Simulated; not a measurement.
CH4AuFOSi

```xyz
9

C    -0.1309    0.4432   -1.0350
Au   -1.8368   -2.5216   -2.2333
F    -1.9303   -4.2096   -3.2491
O    -0.9625    0.9170   -2.1938
Si   -1.6950   -0.5877   -1.1257
H     0.8237    0.0231   -1.3713
H    -0.0064    1.2831   -0.3437
H    -2.7041    0.1960   -0.3579
H    -0.5899    0.6146   -3.0390
```

Geometry: B3LYP-D3(BJ)/def2-SVP; core potentials replace the inner electrons of Au.

All numbers below come from isolated molecule in a Gaussian basis; Kohn-Sham density functional theory, functional PBE0.

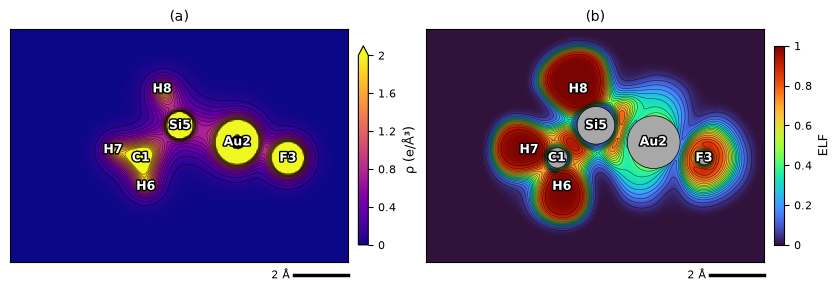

Figure 1. (a) electron density; (b) electron localisation function on the plane of atoms C1, Si5 and Au2. Grey discs cover the atomic cores in the ELF map.

> Read the bonding off the picture.

The plane passes through C, Au, F, Si and H nuclei.
C–Si (1.88 Å): the density is about 0.89 e/Å³ at the midpoint; the ELF peaks at about 0.90 between the atoms (a shared electron pair).
Au–F (1.97 Å): the density is about 0.89 e/Å³ at the midpoint; the ELF peaks at about 0.80 in the valence shell of F, 0.5 Å from its nucleus, and drops to about 0.15 between the two atoms.
Si–Au (2.23 Å): ρ at the midpoint is about 0.84 e/Å³; the ELF peaks at about 0.75 between the atoms.
C–H (1.09 Å): ρ is about 2 e/Å³ halfway; the ELF climbs to about 1 towards the hydrogen, as it does in any bond to H: a covalent bond by its length.

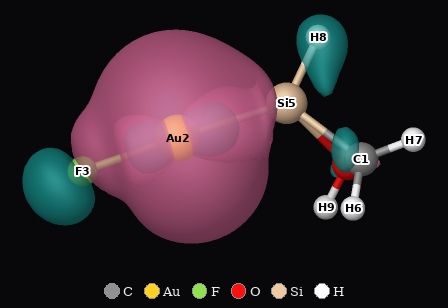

Figure 2. The HOMO at ±0.06 Å⁻³ᐟ² (teal and pink are the two phases), seen at a tilt.

> What is the character of this orbital?

Its weight (Hirshfeld) is mainly on Au2 (about 80 %) and F3 (about 10 %). Its energy is −7.70 eV.

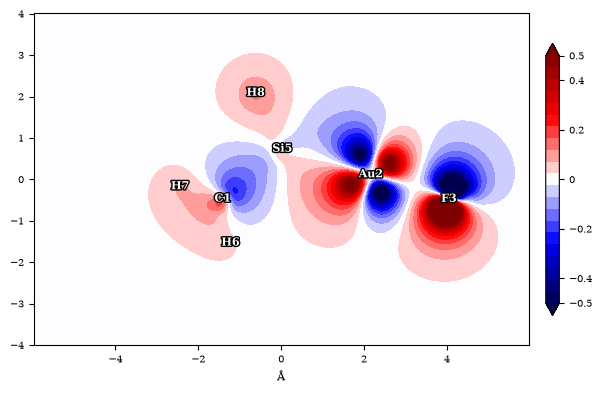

Figure 3. The HOMO−1 on the plane of atoms C1, Si5 and Au2 (values in Å⁻³ᐟ²; the overall sign is arbitrary).

> What is the character of this orbital?

By Hirshfeld shares it lies mainly on F3 (about 55 %) and Au2 (about 35 %). Its energy is −7.85 eV.

Run time: the run behind this (9 atoms in its input) took 10 s (wall time) on 2 threads of Arm Neoverse V1. Command: `dft run input.yaml --threads 2 --pin off --max-ram 4350MiB --events-out events.jsonl --progress --plain --runs-dir runs`. The host was shared, and the program was a development build.
